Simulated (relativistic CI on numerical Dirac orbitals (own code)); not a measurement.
# Relativistic CI calculation, with input and output: Pa⁴⁺

Pa⁴⁺. Computed at this level: Dirac-Coulomb-Breit CI, KLI orbitals optimised for each configuration, model QED (radiative potential, 1s self-energy scaled to tabulated hydrogen-like ionisation energies), Kramers-Heisenberg scattering through one core-hole configuration in a parametric crystal field (relativistic CI on numerical Dirac orbitals, in-house).

Input file:
```
atom Pa  Z=91  charge=4  electrons=87
nucleus A=231  rms_radius_fm=5.6995
hamiltonian dirac-coulomb  breit=on  qed=on  c_scale=1
orbitals kli  potential=per-configuration
slater_scale 1
correlation none
mixing on
configurations
  [Rn] 5f
  [Ar] 3d9 4s2 4p6 4d10 4f14 5s2 5p6 5d10 5f2 6s2 6p6
end
rixs M4,5 T=300 core_hole_width=3
crystal_field D3d B20=8060 B40=-1320 B43=-6180 B60=-1400 B63=160 B66=-260
```

Launched within a batch (the task file carries these settings):
```bash
python <driver script> task.json out
```

The program writes its results to a structured record and prints no log; tables and figures of this report are taken from that record.

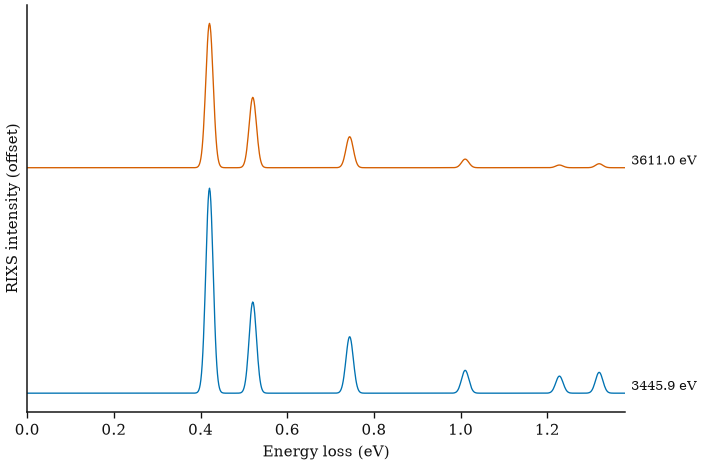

Figure 1. Resonant inelastic X-ray scattering at the M₄,₅ edge of Pa⁴⁺, [Rn] 5f, in a field of D3d symmetry with B20 = 8,060, B40 = −1,320, B43 = −6,180, B60 = −1,400, B63 = 160, B66 = −260 cm⁻¹ (Wybourne parameters), for two incident energies; the elastic line is left out and the lowest final levels are broadened by a Gaussian of 0.02 eV. Computed by the Kramers–Heisenberg formula on Dirac–Coulomb–Breit multiplets, Slater integrals scaled by 1, 300 K, core-hole width 3 eV, all polarisations summed. At 3445.9 eV the curve peaks at 0.42, 0.52, 0.74, 1.0, 1.2 and 1.3 eV; among the strongest single levels are 0.420 eV (Γ₅,₆, S = 0.5, 100 %), 0.520 eV (Γ₄, S = 0.5, 45 %) and 0.744 eV (Γ₄, S = 0.5, 28 %). At 3611.0 eV the curve peaks at 0.42, 0.52 and 0.74 eV; among the strongest single levels are 0.420 eV (Γ₅,₆, S = 0.5, 70 %), 0.520 eV (Γ₄, S = 0.5, 34 %) and 0.744 eV (Γ₄, S = 0.5, 15 %). Percentages refer to the strongest inelastic level of all.

Results in brief:

```
quantity                      value
 outcome                  converged
hardware  1 CPU thread, shared host
CPU time                     0.99 s
```

Remarks:

To bear in mind: free-ion energies: absolute edge positions are off by a few eV from solids; atomic spin-orbit and Slater integrals without covalency.
